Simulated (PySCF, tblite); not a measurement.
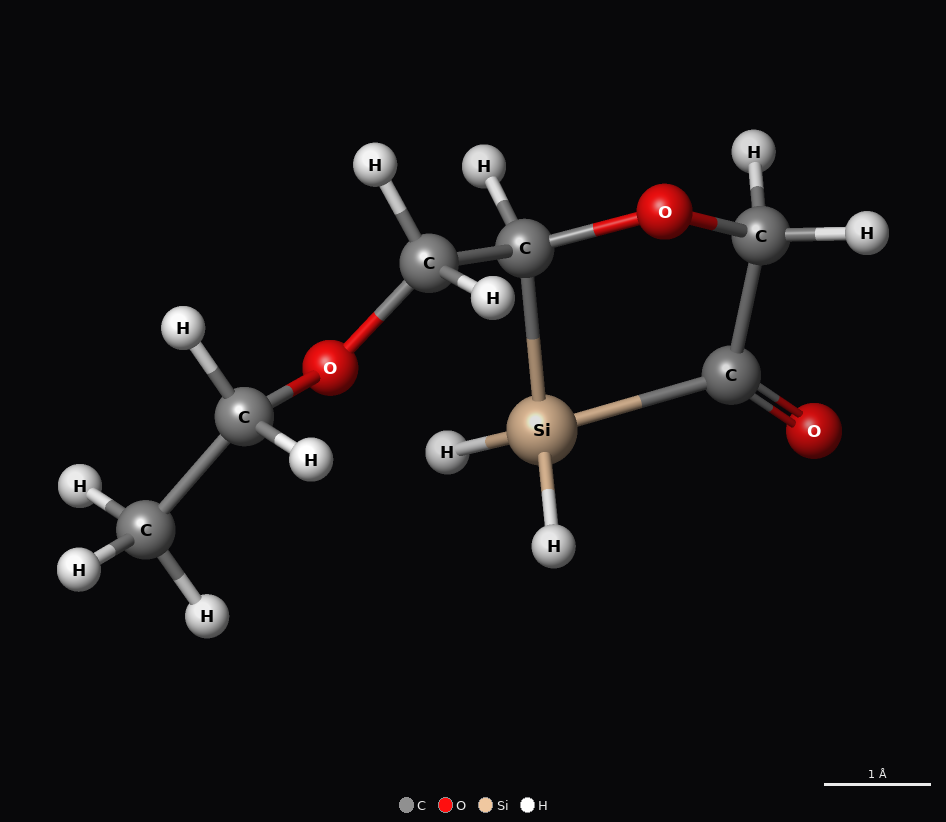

Ball-and-stick drawing of a structure.

Computed geometry: GFN2-xTB optimisation. A GFN2-xTB frequency run at this geometry shows a minimum.

**What is the molecular formula?**

C6H12O3Si, 22 atoms: 6 carbon, 12 hydrogen, 3 oxygen and 1 silicon.

**Give the symmetry (Schoenflies symbol).**

C1.

**Count the bonded pairs by element.**

10 C–H, 5 C–O, 3 C–C, 2 C–Si, 2 Si–H.

The parts below concern this one geometry. Atoms keep their numbers from picture to picture.

### Shape

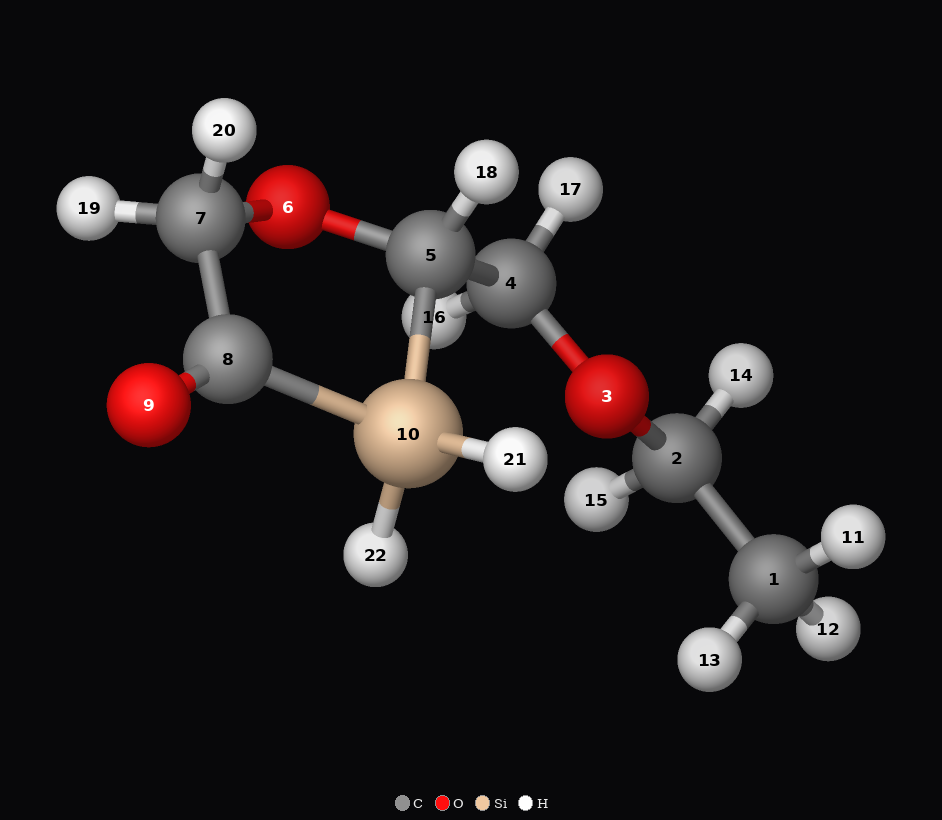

Atoms carry their numbers in the input. A GFN2-xTB frequency run at this geometry shows a minimum.

Estimate the angles C1–C2–O3, C1–C2–H14, C2–C1–H11, C2–C1–H13, O3–C2–H14, O3–C2–H15, O3–C4–C5, C5–C4–H17, C5–O6–C7, C7–C8–Si10, C8–Si10–H22, O9–C8–Si10.

```tsv
angle	degrees
C1–C2–O3	108.5
C1–C2–H14	110.4
C2–C1–H11	109.9
C2–C1–H13	109.8
O3–C2–H14	109.7
O3–C2–H15	109.7
O3–C4–C5	104.8
C5–C4–H17	113.4
C5–O6–C7	110.9
C7–C8–Si10	106.3
C8–Si10–H22	107.8
O9–C8–Si10	130.5
```

### Electronic properties

A GFN2-xTB frequency run at this geometry shows a minimum. Properties computed with PBE0/pcSseg-1, gas phase (PySCF 2.14.0).

Computed properties:

- dipole moment: 3.78 D
- HOMO energy (Kohn–Sham orbital): −6.22 eV
- LUMO energy (Kohn–Sham orbital): −1.14 eV
- HOMO–LUMO gap: 5.08 eV

### Quadrupole coupling

A GFN2-xTB frequency run at this geometry shows a minimum. Electric field gradients from the ground-state density, PBE0/pcSseg-1 (PySCF 2.14.0), non-relativistic apart from any core potentials.

Give the largest field-gradient component, the quadrupole coupling constant and the asymmetry for 17O at O3 (Q = −25.6 mb), 17O at O6 (Q = −25.6 mb), 17O at O9 (Q = −25.6 mb), 2H at H11 (Q = 2.86 mb), 2H at H12 (Q = 2.86 mb), 2H at H13 (Q = 2.86 mb), 2H at H14 (Q = 2.86 mb).

```
atom  V_zz (a.u.)  e²qQ/h (MHz)     η
  O3       −2.020         12.15  0.89
  O6       −2.060         12.39  0.91
  O9       −2.058         12.38  0.57
 H11        0.316         0.212  0.02
 H12        0.317         0.213  0.03
 H13        0.316         0.212  0.02
 H14        0.282         0.189  0.07
```

### NMR shielding

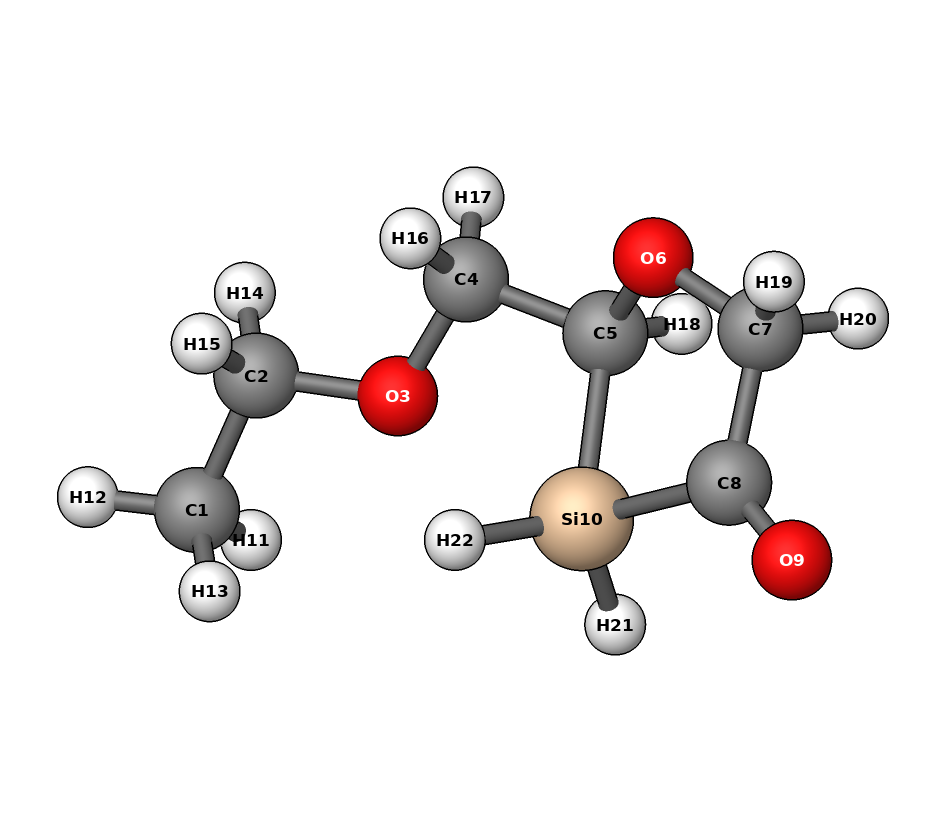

A GFN2-xTB frequency run at this geometry shows a minimum. Properties computed with GIAO PBE0/pcSseg-1 NMR shielding, non-relativistic, gas phase (PySCF 2.14.0). Principal shieldings σ11 ≤ σ22 ≤ σ33, span Ω = σ33 − σ11, skew κ = 3(σiso − σ22)/Ω.

Give the shielding tensors of the Si atoms.

```
atom    σ11    σ22    σ33   σiso      Ω     κ
Si10  370.0  422.5  477.2  423.2  107.2  0.02
```

Shieldings and span in ppm.

The geometry is semi-empirical. Around Si such bond lengths and angles can be off by a tenth of an ångström or more and by several degrees, and values that hang on the shape move with them.

Wall time with 22 atoms in the input: PBE0/pcSseg-1 NMR shielding in PySCF, 1.7 min, on one thread of Arm Neoverse N1. Time covers all that its run computed. The hosts were shared, so times are rough.
